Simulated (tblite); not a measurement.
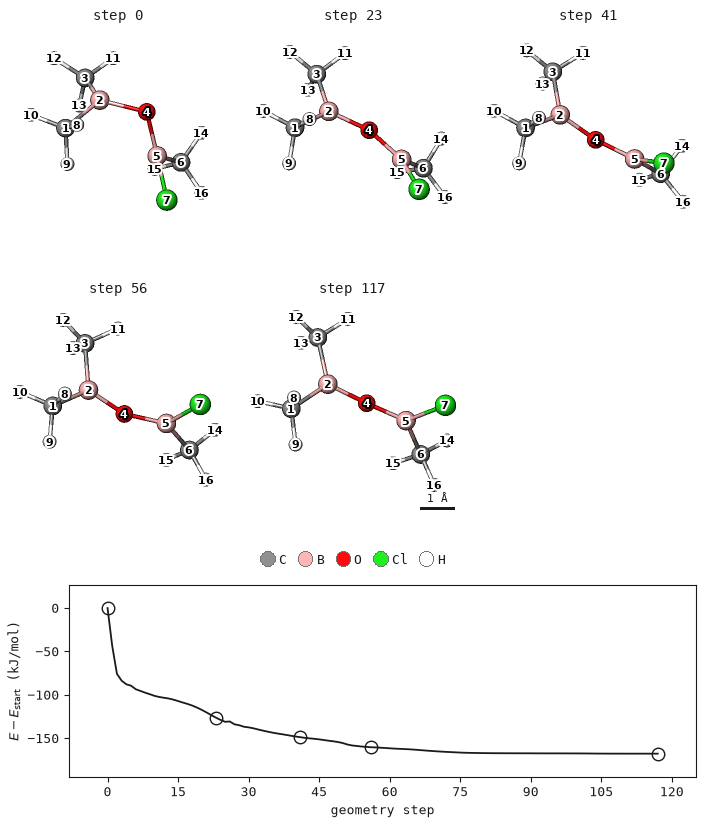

Frames of a relaxation of C3H9B2ClO, marked on the history of the run. A ball-and-stick model, seen from a free direction.

Method: tblite 0.8.0, GFN2-xTB geometry optimisation, gas phase. 

### What happens along the run?

Over 117 geometry steps the energy falls by 167.7 kJ/mol. The atom that moves furthest after the best rigid fit is Cl7 (2.44 Å). Largest moves by element: Cl 2.44 Å, H 1.16 Å, O 0.95 Å, C 0.59 Å, B 0.54 Å. Among the contacts that change: B2–O4 1.469 → 1.319 Å, O4–B5 1.446 → 1.298 Å, B5–Cl7 1.839 → 1.768 Å, C1–H10 1.119 → 1.086 Å. Bond angles that change, for instance: B2–O4–B5 113.0° → 175.5°, H14–C6–H16 111.2° → 106.4°, H8–C1–H10 111.4° → 106.8°. Groups turn about C1–B2 by about 50°. From step 0 to 23: O4 moves most (0.80 Å), energy −126.1 kJ/mol. From step 23 to 41: Cl7 moves most (0.83 Å), energy −22.6 kJ/mol. From step 41 to 56: Cl7 moves most (0.98 Å), energy −11.6 kJ/mol. From step 56 to 117: H atoms move most (0.46 Å), energy −7.40 kJ/mol.

```
step  E − E(0), kJ/mol
   0              0.00
   1            -43.84
   2            -75.82
   3            -83.69
   4            -87.83
   5            -89.43
   6            -93.50
   7            -95.47
   8            -97.46
   9            -99.26
  10           -101.15
  16           -108.83
  21           -120.07
  27           -133.90
  33           -141.12
  38           -146.12
  44           -150.60
  49           -154.31
  55           -159.88
  61           -161.85
  66           -163.38
  72           -165.65
  78           -166.90
  83           -167.19
  89           -167.29
  94           -167.37
 100           -167.43
 106           -167.65
 111           -167.69
 117           -167.71
```

The GFN2-xTB geometry optimisation behind this (16 atoms in its input) took 1.2 s of wall time on one thread of Arm Neoverse N1, with a peak memory of 0.18 GiB. The host was shared with other jobs, which can slow a run.
